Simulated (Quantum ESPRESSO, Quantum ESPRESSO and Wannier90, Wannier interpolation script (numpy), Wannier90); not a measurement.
**Spin Hall response of honeycomb GaAs sheet capped with Cl on both sides**

How well does honeycomb GaAs sheet capped with Cl on both sides turn a charge current into a spin current?

Method: PBE, plane waves, spinors with spin–orbit coupling; Wannier interpolation, in Quantum ESPRESSO and Wannier90.

## (1) The starting structure

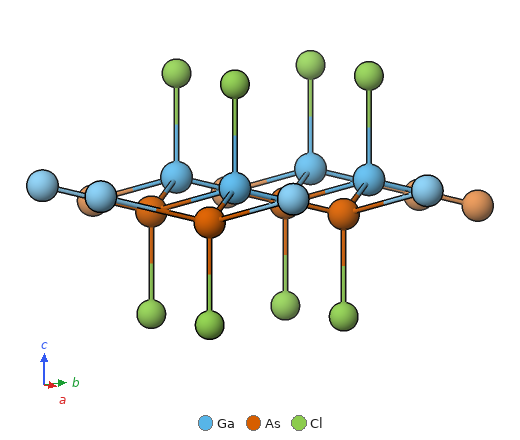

The starting structure, seen from the side, with the c axis up (gallium blue, arsenic orange, chlorine green). 2×2×1 cells are drawn. Some periodic images of atoms are drawn too.

The cell holds 4 atoms: 1 Ga, 1 As and 2 Cl. Cell: a = 4.245 Å, b = 4.245 Å, c = 18.050 Å, α = 90.0°, β = 90.0°, γ = 120.0°. own sheet built from covalent radii, 13 A of vacuum; start for a relaxation. Vacuum lies along c.

 

## (2) Coarse relaxation

The built sheet is only a guess, so atoms and in-plane cell are relaxed first, cheaply: no spin–orbit coupling and a coarse mesh. The height of the cell is held.

The input, relax.in:

```
&control
  calculation = 'vc-relax', prefix = 'w', outdir = './tmp', pseudo_dir = './pseudo', forc_conv_thr = 2e-03, etot_conv_thr = 1e-5, nstep = 45
/
&system
  ibrav = 0, nat = 4, ntyp = 3
  ecutwfc = 76
  occupations = 'smearing', smearing = 'fd', degauss = 0.003675
/
&electrons
  conv_thr = 1e-09, mixing_beta = 0.4, electron_maxstep = 100
/
&ions
/
&cell
  cell_dofree = '2Dxy', press_conv_thr = 2.0
/
CELL_PARAMETERS angstrom
 4.2449490000 0.0000000000 0.0000000000
 -2.1224740000 3.6762340000 0.0000000000
 0.0000000000 0.0000000000 18.0500000000
ATOMIC_SPECIES
 Ga 1.0 Ga.upf
 As 1.0 As.upf
 Cl 1.0 Cl.upf
ATOMIC_POSITIONS crystal
 Ga 0.3333333300 0.6666666700 0.5162049900
 As 0.6666666700 0.3333333300 0.4829639900
 Cl 0.3333333300 0.6666666700 0.6403047100
 Cl 0.6666666700 0.3333333300 0.3605263200
K_POINTS automatic
 5 5 1 0 0 0
```

The run is started by

```bash
$ OMP_NUM_THREADS=1 mpirun -n 4 pw.x -nk 4 -in relax.in > relax.out
```

What it wrote:

```text
[excerpt: banner, timings and solver notes left out]
Program PWSCF v.7.5 starts
     bravais-lattice index     =            0
     lattice parameter (alat)  =       8.0218  a.u.
     unit-cell volume          =    1900.8569 (a.u.)^3
     number of atoms/cell      =            4
     number of atomic types    =            3
     number of electrons       =        42.00
     number of Kohn-Sham states=           25
[...]
Called by electrons:
     Called by c_bands:
     Called by *egterg:
     Called by h_psi:
                                        0.00s GPU  (     856 calls)
     General routines
     Parallel routines
=------------------------------------------------------------------------------=
   JOB DONE.
=------------------------------------------------------------------------------=
=------------------------------------------------------------------------------=
   JOB DONE.
=------------------------------------------------------------------------------=
[key lines of the parts left out:]
!    total energy              =    -430.85324438 Ry
the Fermi energy is    -2.0814 ev
convergence has been achieved in  13 iterations
```

Run time: 3.9 min. Hardware: 4 MPI ranks of Arm Neoverse V1, shared host.

Over 10 geometries the lattice constant goes from 4.245 to 4.183 Å and the thickness between the outer atoms from 5.05 to 5.10 Å; the total force ends at 0.056 eV/Å.

## (3) Relaxation

A finer mesh and a tighter force limit carry the relaxation on; a new start also renews the basis for the changed cell.

The input, relax.in:

```
&control
  calculation = 'vc-relax', prefix = 'w', outdir = './tmp', pseudo_dir = './pseudo', forc_conv_thr = 4e-04, etot_conv_thr = 1e-5, nstep = 45
/
&system
  ibrav = 0, nat = 4, ntyp = 3
  ecutwfc = 76
  occupations = 'smearing', smearing = 'fd', degauss = 0.003675
/
&electrons
  conv_thr = 1e-09, mixing_beta = 0.4, electron_maxstep = 100
/
&ions
/
&cell
  cell_dofree = '2Dxy', press_conv_thr = 0.5
/
CELL_PARAMETERS angstrom
 4.1833045636 0.0000000000 0.0000000000
 -2.0916522818 3.6228480239 0.0000000000
 0.0000000000 0.0000000000 18.0500000000
ATOMIC_SPECIES
 Ga 1.0 Ga.upf
 As 1.0 As.upf
 Cl 1.0 Cl.upf
ATOMIC_POSITIONS crystal
 Ga 0.3333333333 0.6666666667 0.5207431203
 As 0.6666666667 0.3333333333 0.4800078668
 Cl 0.3333333333 0.6666666667 0.6407898546
 Cl 0.6666666667 0.3333333333 0.3584591683
K_POINTS automatic
 6 6 1 0 0 0
```

What it wrote:

```text
[excerpt: banner, timings and solver notes left out]
[banner, memory and clock lines left out]
     bravais-lattice index     =            0
     lattice parameter (alat)  =       7.9053  a.u.
     unit-cell volume          =    1846.0498 (a.u.)^3
     number of atoms/cell      =            4
     number of atomic types    =            3
     number of electrons       =        42.00
     number of Kohn-Sham states=           25
[...]
total   stress  (Ry/bohr**3)                   (kbar)     P=       -0.74
  -0.00000244  -0.00000000  -0.00000000           -0.36       -0.00       -0.00
   0.00000000  -0.00000244  -0.00000000            0.00       -0.36       -0.00
  -0.00000000  -0.00000000  -0.00001028           -0.00       -0.00       -1.51
     XML data file, charge density, pseudopotentials, collected wavefunctions
                                        0.00s GPU  (     739 calls)
                                        0.00s GPU  (     739 calls)
[key lines of the parts left out:]
!    total energy              =    -430.85442651 Ry
the Fermi energy is    -2.0232 ev
convergence has been achieved in  13 iterations
```

Run time: 3.5 min. Hardware: 4 MPI ranks.

Over 10 geometries the lattice constant goes from 4.183 to 4.165 Å and the thickness between the outer atoms from 5.10 to 5.09 Å; the total force ends at 0.013 eV/Å.

## (4) The state with spin–orbit coupling

A spin Hall current needs spin–orbit coupling here, so the states are spinors from the start. The run fixes the density and the energy scale for the windows of the Wannier step.

The input, scf.in:

```
&control
  calculation = 'scf', prefix = 'w', outdir = './tmp', pseudo_dir = './pseudo'
/
&system
  ibrav = 0, nat = 4, ntyp = 3
  ecutwfc = 71
  occupations = 'smearing', smearing = 'fd', degauss = 0.003675
  nbnd = 55
  noncolin = .true., lspinorb = .true.
/
&electrons
  conv_thr = 1e-09, mixing_beta = 0.4, mixing_mode = 'plain', electron_maxstep = 100
/
CELL_PARAMETERS angstrom
 4.16514033 0.00000000 0.00000000
 -2.08257017 3.60711734 0.00000000
 0.00000000 0.00000000 18.05000000
ATOMIC_SPECIES
 Ga 1.0 Ga.upf
 As 1.0 As.upf
 Cl 1.0 Cl.upf
ATOMIC_POSITIONS crystal
 Ga 0.33333333 0.66666667 0.52059174
 As 0.66666667 0.33333333 0.48016391
 Cl 0.33333333 0.66666667 0.64051262
 Cl 0.66666667 0.33333333 0.35873175
K_POINTS automatic
 6 6 1 0 0 0
```

The run is started by

```bash
$ OMP_NUM_THREADS=1 mpirun -n 4 pw.x -nk 4 -in scf.in > scf.out
```

What it wrote:

```text
[excerpt: banner, timings and solver notes left out]
[banner, memory and clock lines left out]
     bravais-lattice index     =            0
     lattice parameter (alat)  =       7.8710  a.u.
     unit-cell volume          =    1830.0532 (a.u.)^3
     number of atoms/cell      =            4
     number of atomic types    =            3
     number of electrons       =        42.00
     number of Kohn-Sham states=           55
     kinetic-energy cutoff     =      71.0000  Ry
     charge density cutoff     =     284.0000  Ry
     scf convergence threshold =      1.0E-09
     mixing beta               =       0.4000
     number of iterations used =            8  plain     mixing
     Exchange-correlation= PBE
                           (   1   4   3   4   0   0   0)
     Non magnetic calculation with spin-orbit
     celldm(1)=   7.870974  celldm(2)=   0.000000  celldm(3)=   0.000000
     celldm(4)=   0.000000  celldm(5)=   0.000000  celldm(6)=   0.000000
     crystal axes: (cart. coord. in units of alat)
               a(1) = (   1.000000   0.000000   0.000000 )
               a(2) = (  -0.500000   0.866025   0.000000 )
               a(3) = (   0.000000   0.000000   4.333587 )
     reciprocal axes: (cart. coord. in units 2 pi/alat)
               b(1) = (  1.000000  0.577350 -0.000000 )
               b(2) = (  0.000000  1.154701  0.000000 )
               b(3) = (  0.000000 -0.000000  0.230756 )
     PseudoPot. # 1 for Ga read from file:
     ./pseudo/Ga.upf
     Pseudo is Norm-conserving + core correction, Zval = 13.0
     Generated using ONCVPSP code by D. R. Hamann
     PseudoPot. # 2 for As read from file:
     ./pseudo/As.upf
     Pseudo is Norm-conserving + core correction, Zval = 15.0
     Generated using ONCVPSP code by D. R. Hamann
     PseudoPot. # 3 for Cl read from file:
     ./pseudo/Cl.upf
     Pseudo is Norm-conserving + core correction, Zval =  7.0
     Generated using ONCVPSP code by D. R. Hamann
     atomic species   valence    mass     pseudopotential
     Ga               13.00     1.00000     Ga( 1.00)
     As               15.00     1.00000     As( 1.00)
     Cl                7.00     1.00000     Cl( 1.00)
      6 Sym. Ops. (no inversion) found
   Cartesian axes
     site n.     atom                  positions (alat units)
         1        Ga     tau(   1) = (  -0.0000000   0.5773503   2.2560298  )
[... cut ...]
    -2.9811  -2.9803  -0.2143  -0.2002   0.2611   0.2727   2.8014   2.8368
     4.3379   4.3739   4.4113   4.4159   4.7092   4.7160   5.1572
          k = 0.0000-0.5774 0.0000 ( 18444 PWs)   bands (ev):
   -38.5845 -38.5845 -38.4374 -38.4374 -37.8676 -37.8676 -37.7913 -37.7913
   -37.6719 -37.6719 -17.6975 -17.6975 -17.4673 -17.4673 -17.1430 -17.1430
   -16.8970 -16.8970 -16.7017 -16.7017 -16.6664 -16.6664 -15.9585 -15.9585
   -12.5378 -12.5378  -8.6601  -8.6601  -6.7904  -6.7904  -5.7931  -5.7931
    -5.3893  -5.3893  -4.6821  -4.6821  -4.3925  -4.3925  -4.1863  -4.1863
    -3.0979  -3.0979  -0.3754  -0.3754   0.4565   0.4565   2.4774   2.4774
     4.8968   4.8968   4.9754   4.9754   5.7562   5.7563   5.9852
          k = 0.1667 0.2887 0.0000 ( 18509 PWs)   bands (ev):
   -38.5849 -38.5848 -38.4381 -38.4380 -37.8681 -37.8681 -37.7916 -37.7916
   -37.6728 -37.6727 -17.7355 -17.7332 -17.4800 -17.4759 -17.1509 -17.1443
   -16.9025 -16.8970 -16.7093 -16.6954 -16.6693 -16.6653 -16.0189 -16.0166
   -12.9241 -12.9219  -8.0477  -8.0164  -6.4175  -6.3796  -5.6735  -5.6384
    -5.3214  -5.3066  -4.3891  -4.3670  -4.3010  -4.2973  -3.9108  -3.8878
    -3.1406  -3.1201   0.1116   0.1335   0.7844   0.8723   2.1495   2.1996
     3.3539   3.3952   4.2746   4.3107   4.4455   4.4489   5.0263
          k = 0.1667 0.4811 0.0000 ( 18462 PWs)   bands (ev):
   -38.5847 -38.5846 -38.4375 -38.4375 -37.8678 -37.8678 -37.7914 -37.7914
   -37.6720 -37.6719 -17.6993 -17.6958 -17.4695 -17.4652 -17.1488 -17.1365
   -16.9000 -16.8942 -16.7130 -16.6884 -16.6710 -16.6641 -15.9601 -15.9591
   -12.5473 -12.5459  -8.5490  -8.5208  -6.7233  -6.7080  -5.9733  -5.9126
    -5.5903  -5.5448  -4.6579  -4.6558  -4.4084  -4.3824  -4.2110  -4.1758
    -3.4551  -3.4421   0.3547   0.3888   1.0145   1.0894   2.6883   2.7081
     3.9666   3.9844   4.5182   4.5327   5.4446   5.4512   5.9915
          k = 0.3333 0.5774 0.0000 ( 18516 PWs)   bands (ev):
   -38.5849 -38.5849 -38.4379 -38.4378 -37.8681 -37.8680 -37.7917 -37.7917
   -37.6724 -37.6723 -17.6883 -17.6831 -17.4669 -17.4607 -17.1497 -17.1316
   -16.9004 -16.8923 -16.7175 -16.6781 -16.6771 -16.6632 -15.9415 -15.9411
   -12.3980 -12.3969  -8.6769  -8.6339  -6.6852  -6.6814  -6.3633  -6.2976
    -5.6715  -5.6253  -4.7531  -4.7479  -4.4051  -4.3486  -4.3043  -4.2357
    -3.7480  -3.7431   0.5037   0.5220   2.1113   2.2288   3.5347   3.5459
     3.5543   3.5935   4.2834   4.3917   5.0586   5.0837   6.4649
     the Fermi energy is    -1.9924 ev
!    total energy              =    -430.77088980 Ry
     estimated scf accuracy    <          1.8E-10 Ry
     smearing contrib. (-TS)   =      -0.00000305 Ry
     internal energy E=F+TS    =    -430.77088676 Ry
     The total energy is F=E-TS. E is the sum of the following terms:
     one-electron contribution =   -1407.28443772 Ry
     hartree contribution      =     714.26512645 Ry
     xc contribution           =    -107.20718086 Ry
     ewald contribution        =     369.45560537 Ry
     convergence has been achieved in  12 iterations
     XML data file, charge density, pseudopotentials, collected wavefunctions
                                        0.00s GPU  (     129 calls)
                                        0.00s GPU  (     129 calls)
```

Run time: 2.1 min. Hardware: 4 MPI ranks; 8.4 min of CPU time.

This step gave:

| Item | Value |
| --- | --- |
| Fermi energy | -1.992 eV |

The run, held to time reversal, converged; its Fermi energy lies at -1.99 eV on this program's zero.

## (5) Reference path

A path that lies mostly off the mesh serves as the test of the interpolation.

The input, bands.in:

```
&control
  calculation = 'bands', prefix = 'w', outdir = './tmp', pseudo_dir = './pseudo', verbosity = 'low'
/
&system
  ibrav = 0, nat = 4, ntyp = 3
  ecutwfc = 71
  occupations = 'smearing', smearing = 'fd', degauss = 0.003675
  nbnd = 55
  noncolin = .true., lspinorb = .true.
/
&electrons
  conv_thr = 1e-09, mixing_beta = 0.4, mixing_mode = 'plain', electron_maxstep = 100, diago_full_acc = .true.
/
CELL_PARAMETERS angstrom
 4.16514033 0.00000000 0.00000000
 -2.08257017 3.60711734 0.00000000
 0.00000000 0.00000000 18.05000000
ATOMIC_SPECIES
 Ga 1.0 Ga.upf
 As 1.0 As.upf
 Cl 1.0 Cl.upf
ATOMIC_POSITIONS crystal
 Ga 0.33333333 0.66666667 0.52059174
 As 0.66666667 0.33333333 0.48016391
 Cl 0.33333333 0.66666667 0.64051262
 Cl 0.66666667 0.33333333 0.35873175
K_POINTS crystal_b
4
 0.00000000 0.00000000 0.00000000 10
 0.50000000 0.00000000 0.00000000 10
 0.33333333 0.33333333 0.00000000 10
 0.00000000 0.00000000 0.00000000 10
```

The run is started by

```bash
$ OMP_NUM_THREADS=1 mpirun -n 4 pw.x -nk 4 -in bands.in > bands.out
```

What it wrote:

```text
[excerpt: banner, timings and solver notes left out]
[banner, memory and clock lines left out]
     bravais-lattice index     =            0
     lattice parameter (alat)  =       7.8710  a.u.
     unit-cell volume          =    1830.0532 (a.u.)^3
     number of atoms/cell      =            4
     number of atomic types    =            3
     number of electrons       =        42.00
     number of Kohn-Sham states=           55
     kinetic-energy cutoff     =      71.0000  Ry
     charge density cutoff     =     284.0000  Ry
     Exchange-correlation= PBE
[...]
-38.5850 -38.5850 -38.4380 -38.4380 -37.8682 -37.8682 -37.7916 -37.7916
   -37.6727 -37.6727 -17.7984 -17.7984 -17.4952 -17.4952 -17.1536 -17.1536
   -16.9038 -16.9038 -16.7038 -16.7038 -16.6656 -16.6656 -16.1156 -16.1156
   -13.3705 -13.3705  -7.7920  -7.7920  -5.5799  -5.5799  -4.9656  -4.9656
    -4.8556  -4.8556  -3.9245  -3.9245  -3.8337  -3.8337  -2.5259  -2.5259
    -2.3434  -2.3434  -1.6429  -1.6429  -0.3133  -0.3133   2.1305   2.1305
     2.2371   2.2371   3.2973   3.2973   3.7268   3.7268   4.1453
     XML data file, pseudopotentials, collected wavefunctions
                                        0.00s GPU  (     755 calls)
                                        0.00s GPU  (     755 calls)
```

Elapsed: 7.8 min, on 4 MPI ranks.

## (6) Non-self-consistent run

This interface needs every point of a uniform mesh, without symmetry, and many empty states for the outer window.

The input, nscf.in:

```
&control
  calculation = 'nscf', prefix = 'w', outdir = './tmp', pseudo_dir = './pseudo', verbosity = 'low'
/
&system
  ibrav = 0, nat = 4, ntyp = 3
  ecutwfc = 71
  occupations = 'smearing', smearing = 'fd', degauss = 0.003675
  nbnd = 173
  noncolin = .true., lspinorb = .true.
  nosym = .true., noinv = .true.
/
&electrons
  conv_thr = 1e-09, mixing_beta = 0.4, mixing_mode = 'plain', electron_maxstep = 100, diago_full_acc = .true.
/
CELL_PARAMETERS angstrom
 4.16514033 0.00000000 0.00000000
 -2.08257017 3.60711734 0.00000000
 0.00000000 0.00000000 18.05000000
ATOMIC_SPECIES
 Ga 1.0 Ga.upf
 As 1.0 As.upf
 Cl 1.0 Cl.upf
ATOMIC_POSITIONS crystal
 Ga 0.33333333 0.66666667 0.52059174
 As 0.66666667 0.33333333 0.48016391
 Cl 0.33333333 0.66666667 0.64051262
 Cl 0.66666667 0.33333333 0.35873175
K_POINTS crystal
16
 0.0000000000 0.0000000000 0.0000000000 0.06250000
 0.0000000000 0.2500000000 0.0000000000 0.06250000
 0.0000000000 0.5000000000 0.0000000000 0.06250000
 ... (the rest of the uniform mesh)
```

The run is started by

```bash
$ OMP_NUM_THREADS=1 mpirun -n 4 pw.x -nk 4 -in nscf.in > nscf.out
```

What it wrote:

```text
[excerpt: banner, timings and solver notes left out]
[banner, memory and clock lines left out]
     bravais-lattice index     =            0
     lattice parameter (alat)  =       7.8710  a.u.
     unit-cell volume          =    1830.0532 (a.u.)^3
     number of atoms/cell      =            4
     number of atomic types    =            3
     number of electrons       =        42.00
     number of Kohn-Sham states=          173
     kinetic-energy cutoff     =      71.0000  Ry
     charge density cutoff     =     284.0000  Ry
[...]
17.9841  17.9861  18.2060  18.2088  18.3214  18.3277  18.3475  18.3535
    18.6252  18.6267  18.7284  18.7382  19.1547  19.1569  19.5369  19.5456
    19.6132  19.6151  19.8835  19.8952  19.9868  19.9887  20.2371  20.2457
    20.5406  20.5427  20.9536  20.9593  21.4047  21.4128  21.5375  21.5398
    21.7579  21.7612  21.9861  21.9892  22.1799
     the Fermi energy is    -1.9925 ev
     (compare with:    -1.9924 eV, computed in scf)
     XML data file, pseudopotentials, collected wavefunctions
                                        0.00s GPU  (     297 calls)
                                        0.00s GPU  (     297 calls)
```

Run time: 18 min. Hardware: 4 MPI ranks; 71 min of CPU time.

## (7) Overlaps, projections and spin matrices

Overlaps between neighbouring points give spreads and the position operator; the spin matrices serve the spin current.

The input, pw2wan.in:

```
&inputpp
  outdir = './tmp', prefix = 'w', seedname = 'w'
  write_mmn = .true., write_amn = .true., write_spn = .true., spn_formatted = .true.
/
```

The run is started by

```bash
$ OMP_NUM_THREADS=1 mpirun -n 4 pw2wannier90.x -in pw2wan.in > pw2wannier90.out
```

What it wrote:

```text
[excerpt: banner, timings and solver notes left out]
[banner, memory and clock lines left out]
     Reading nscf_save data
     ./tmp/w.save/
     IMPORTANT: XC functional enforced from input :
     Exchange-correlation= PBE
                           (   1   4   3   4   0   0   0)
     Any further DFT definition will be discarded
     Please, verify this is what you really want
     Reading collected, re-writing distributed wavefunctions
      Spin CASE ( non-collinear )
  Wannier mode is: standalone
  -----------------
  *** Reading nnkp
  -----------------
[...]
-0.000005    0.577353    2.256022  1  1  1    1.000000
[... cut ...]
  *** Compute  A projections
  Number of local k points =       16
  AMN calculated
  ---------------
  *** Compute  M
  ---------------
  Number of local k points =       16
  MMN calculated
  ------------------
  *** Compute  Spin
  ------------------
  Number of local k points =       16
  SPIN calculated
  *** Orbital terms are not computed
  *** SHC terms are not computed
  ----------------
  *** Write bands
  ----------------
  *** Plot info is not printed
  *** Parity info is not printed
  ------------
  *** Stop pp
  ------------
     Internal routines:
     Internal routines:
```

Run time: 1.9 min. Hardware: 4 MPI ranks.

[end of part 1 of 3]

[Logs and program files are shortened in this print: banners, set-up blocks, solver, clock and traceback lines can be left out without a mark of their own.]

[Logs are printed without paths, hosts, clocks, repeated set-up lines and the standing remarks that a program may print on its own settings, such as how far it seeks lower states.]

[Hosts, paths, dates, database ids (printed as entryN), source tags and the programs' standing remarks are cut or masked in the printed files.]

[Where a cell is said to come from a database of computed structures, the database is the Materials Project.]

[Lattice constants of own cells that a recipe calls measured were typed without a cited source.]
